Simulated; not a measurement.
## Single-point calculation of Si$_{4}$C

Si$_{4}$C (R-3m, 10 atoms in the cell), computed with DFT PBE, scalar-relativistic, plane waves, PAW, no spin polarisation.

The structure was made by a generator, so it may or may not be a known phase.

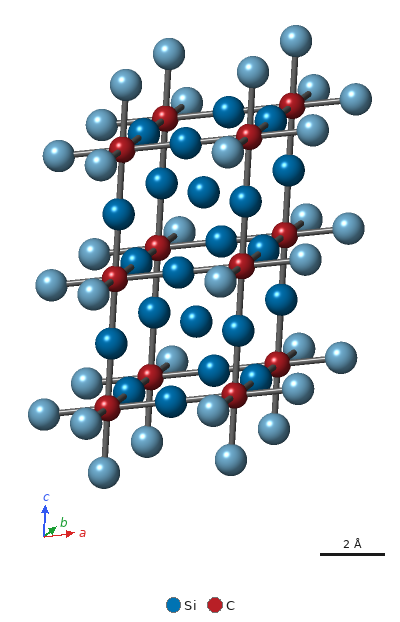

The structure (ball-and-stick view of the cell of the calculation, seen slightly off an axis; neighbours outside the cell are drawn fainter).

## Input
```yaml
crystal:
  lattice:
    - [2.6329424343, 1.5201300232, 2.7361361662]
    - [-2.6329424343, 1.5201300232, 2.7361361662]
    - [0.0, -6.0805200928, 5.4722723324]
  atoms:
    - { symbol: Si, position: [0.5, 0.5, 0.25] }
    - { symbol: Si, position: [0.5, 0.5, 0.75] }
    - { symbol: Si, position: [1.0, 1.0, 0.25] }
    - { symbol: Si, position: [0.0, 0.0, 0.75] }
    - { symbol: Si, position: [0.5, 1.0, 1.0] }
    - { symbol: Si, position: [0.5, 0.0, 0.5] }
    - { symbol: Si, position: [1.0, 0.5, 1.0] }
    - { symbol: Si, position: [0.0, 0.5, 0.5] }
    - { symbol: C, position: [1.0, 1.0, 0.5] }
    - { symbol: C, position: [0.0, 0.0, 1.0] }
basis:
  ecutwfc: 420
kpoints:
  mp_grid: { grid: [6, 6, 4] }
hamiltonian:
  xc: pbe
scf:
  occupations: { method: gaussian, width: 0.2 }
  lower_state_search: "off"
output:
  forces: true
  stress: true
  eigenvalues: true
```

Machine: 1 thread of AMD EPYC (Zen 3), 189 GiB of memory available, shared host.

Launched with:
```bash
dft run input.yaml --threads 1 --pin off --max-ram 2560MiB --backend cpu --events-out ev --progress --plain --runs-dir out
```

## Log
```
Engine: dft, x86_64-unknown-linux-gnu
Pseudopotentials: kind: paw
Pseudopotential: Si, paw, valence charge 4, recommended cutoff 420 eV (normal), Si.paw
Pseudopotential: C, paw, valence charge 4, recommended cutoff 420 eV (normal), C.paw
Functional definition: PBE
  parameter kappa = 0.804
  parameter beta = 0.06672455060314922
  exchange = pbe_x(kappa = kappa, mu = beta*pi^2/3)
  correlation = pbe_c(beta = beta)
Crystal: 10 atoms, lattice volume = 131.414 Å³
Basis set: ecut = 420 eV, 2569 PW (Γ), exchange–correlation on 60×60×120 points (8 copies of the dense FFT grid, shifted against one another)
Bands: 30, of which v1, the nominal top of the filled ones, is band 20 counted from 1 (19 counted from 0)
Symmetry: 8 space group operations
Space group: R-3m (ITA 166), of the structure as read, at distance tolerance 5.1e-5 Å
k-points: 47 of 144
Non-local potential: Si, projectors of the file, l = 0: 2, l = 1: 2, l = 2: 2
Non-local potential: C, projectors of the file, l = 0: 2, l = 1: 2, l = 2: 1
PAW form: soft (Blöchl's): semilocal exchange-correlation on the pseudo side does not see the compensation charge
PAW one-centre angular grid: Si, 110 points (default); XC on 64 Gauss nodes
PAW one-centre angular grid: C, 110 points (default); XC on 64 Gauss nodes
Initial density: superposition of atomic densities (neutral atoms: chi_scale 0, normalization atom), corrected by the library's trained network
Initial wavefunctions: pseudopotential atomic-orbital guess
Functional: x = pbe(κ = 0.804, μ = 0.2195149727645171), c = pbe(β = 0.06672455060314922)
SCF iter   1: F=—  HF=-5579.653321 eV  |F-HF|=—  |Δ(HF+E_count)|=         —  Δρ=6.69e-3  dr2=5.29e-2  ethr=1.77e-3  ⟨swp⟩=7.5  Hψ=7640  notcnv=0
preconditioner: auto → Kerker (q_TF=auto, 2.238 Å⁻¹)  [metal: Δε(μ)=0.012 eV  Ē_g=8.746 eV  σ=0.200 eV  W_gap=0.03  n_scr=24 (ndim 8)  ℏωp=20.5 eV  f_vac=0.000  D(μ)=3.87/eV (n_scr^D=26)]
SCF iter   2: F=—  HF=-5579.644308 eV  |F-HF|=—  |Δ(HF+E_count)|=   9.01e-3  Δρ=2.95e-3  dr2=7.68e-3  ethr=1.32e-4  ⟨swp⟩=2.2  Hψ=2599  notcnv=0  defer=2
SCF iter   3: F=—  HF=-5579.643641 eV  |F-HF|=—  |Δ(HF+E_count)|=   6.67e-4  Δρ=1.01e-3  dr2=8.99e-4  ethr=1.92e-5  ⟨swp⟩=1.9  Hψ=1903  notcnv=0  defer=2
SCF iter   4: F=—  HF=-5579.643585 eV  |F-HF|=—  |Δ(HF+E_count)|=   5.66e-5  Δρ=1.33e-4  dr2=2.40e-5  ethr=2.25e-6  ⟨swp⟩=2.0  Hψ=2100  notcnv=0  defer=2
SCF iter   5: F=—  HF=-5579.643659 eV  |F-HF|=—  |Δ(HF+E_count)|=   7.38e-5  Δρ=1.98e-5  dr2=6.17e-7  ethr=6.01e-8  ⟨swp⟩=2.1  Hψ=2235  notcnv=0  defer=2
SCF iter   6: F=-5579.643658 eV  HF=-5579.643658 eV  |F-HF|=8.88e-10  |Δ(HF+E_count)|=   8.07e-8  Δρ=3.12e-6  dr2=9.81e-9  ethr=2.50e-10  ⟨swp⟩=9.0  Hψ=6470  notcnv=0
SCF 1 converged in 6 iterations: F = -5579.643658 eV  dr2 = 9.81e-9
  greatest PAW one-centre occupation: 0.669 electrons in one spin orbital (limit 2), on the C atom at site 9 (counted from 0), in its partial waves of l = 0
SCF converged after 6 iterations
Free energy (F): -5579.643658 eV
Harris-Foulkes:  -5579.643658 eV  (|F-HF|=8.88e-10)
Internal energy: -5579.565762 eV  (E = F + TS)
E sigma→0 (E₀):  -5579.604710 eV
Entropy (-TS):   -0.077896 eV (-7.790 meV/atom)
Fermi energy:    10.557553 eV
--- Per-component energies (eV) ---
  E_band       = 166.298896
  E_kinetic    = 510.302442
  E_local      = -278.414427  (includes V_loc(G=0)·N_el)
  E_nonlocal   = 254.477921
  E_hartree    = 105.015035
  E_xc         = -544.311953
  E_vxc        = -502.245061  (∫ρ·V_xc dr)
  E_paw        = -4295.221518  (= ΣΔE_a)
  E_vpaw       = -27.852529  (= ΣTr[D̂ρ^β])
  E_aug_tail   = 0.000065  (compensation charges beyond the density's cutoff)
  E_ewald      = -1331.413328
  E_smearing   = -0.077896  (= −TS)
  E_closure    = -0.000000  (closes the sum)
  Σ components = -5579.643658   (vs F -5579.643658, Δ=0.00e0)
--- Forces (eV/Å), atoms counted from 1 ---
  atom   1  Si     0.00000000     0.00000000     0.00000000
  atom   2  Si     0.00000000     0.00000000     0.00000000
  atom   3  Si     0.00000000     0.00000000     0.00000000
  atom   4  Si     0.00000000     0.00000000     0.00000000
  atom   5  Si    -0.00000000    -0.00000000     0.00000000
  atom   6  Si    -0.00000000     0.00000000    -0.00000000
  atom   7  Si     0.00000000     0.00000000     0.00000000
  atom   8  Si    -0.00000000     0.00000000    -0.00000000
  atom   9  C      0.00000000     0.00000000     0.00000000
  atom  10  C      0.00000000    -0.00000000     0.00000000
  max |Σ_I F_I| component: 9.86e-30 eV/Å
--- Stress (GPa, compression-positive) ---
       -0.397204       0.000000       0.000000
        0.000000      -0.322541       0.422100
        0.000000       0.422100       0.444114
  P = ⅓ Tr σ = -0.0919 GPa (-0.919 kbar)
--- Band table (eV; the first three rows and the last of 47) ---
  k-point 0: bands = ["-5.5540", "-4.5560", "-1.5915", "1.8126", "2.4334", "2.7079", "3.3781", "3.3821", "4.2262", "4.3548", "4.9840", "5.4947", "5.5014", "5.9780", "8.4916", "8.6734", "8.6735", "8.8331", "9.1358", "9.4114", "9.6928", "9.7166", "11.2321", "13.0135", "13.4598", "13.4628", "13.4758", "13.9770", "13.9839", "14.1924"]
  k-point 1: bands = ["-5.4494", "-4.7696", "-1.1503", "1.1220", "2.4491", "2.6352", "3.4497", "3.4564", "4.0468", "4.1094", "5.3310", "5.5734", "6.1456", "6.4041", "7.9796", "8.1798", "8.3660", "8.6371", "8.9533", "9.7568", "10.4641", "10.7039", "11.4066", "11.5329", "12.7337", "13.0415", "13.3452", "13.5177", "13.9651", "14.1254"]
  k-point 2: bands = ["-5.1567", "-5.1567", "-0.1078", "-0.1078", "2.5124", "2.5124", "3.6819", "3.6819", "3.7724", "3.7724", "5.6286", "5.6286", "6.7164", "6.7164", "7.9547", "7.9547", "8.4746", "8.4746", "8.9236", "8.9236", "11.3514", "11.3514", "11.8788", "11.8788", "11.9926", "11.9926", "12.4724", "12.4724", "14.1333", "14.1333"]
  k-point 46: bands = ["-3.5276", "-3.5276", "-0.8631", "-0.8631", "1.1569", "1.1569", "1.7334", "1.7334", "2.5304", "2.5304", "5.3595", "5.3595", "5.9593", "5.9593", "6.8535", "6.8535", "8.5292", "8.5292", "11.5662", "11.5662", "12.1385", "12.1385", "13.2319", "13.2319", "14.4944", "14.4944", "14.7339", "14.7339", "15.2439", "15.2439"]
```

## Key numbers

```json
{"quantity": "outcome", "value": "converged"}
{"quantity": "space group (tolerance 0.01 Å)", "value": "R-3m (166)"}
{"quantity": "electrons treated", "value": "40"}
{"quantity": "free energy", "value": "−5579.6437 eV"}
{"quantity": "Fermi energy", "value": "10.558 eV"}
{"quantity": "gap on the k-point mesh", "value": "none (metallic)"}
{"quantity": "pressure", "value": "−0.09 GPa"}
{"quantity": "largest force (length of the vector)", "value": "under 0.001 eV/Å"}
{"quantity": "wall time", "value": "14 s"}
{"quantity": "peak memory", "value": "0.45 GiB"}
```
